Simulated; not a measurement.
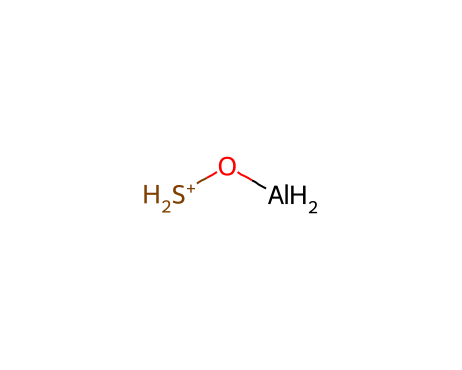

Structural formula above. The species has charge +1 and is a spin singlet. The geometry was computed by an optimisation with PBE0-D4/def2-TZVP. No frequency run is at hand to confirm it as a minimum.

Describe the 3D structure.

It has 7 atoms: 1 aluminium, 4 hydrogen, 1 oxygen and 1 sulfur (AlH₄OS⁺). Its SMILES string is `[AlH2][O][SH2+]`. The point group is Cs. Coordination: 1 Al trigonal planar; 1 O bent; 1 S trigonal pyramidal.

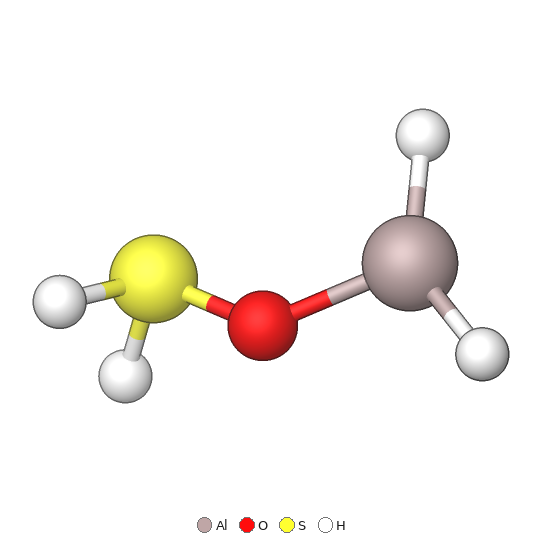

Run time: the PBE0-D4/def2-TZVP relaxation behind this (7 atoms in its input) took 53 s (wall time) on 2 threads of Arm Neoverse V2. The host was shared with other jobs. The program was a development build.
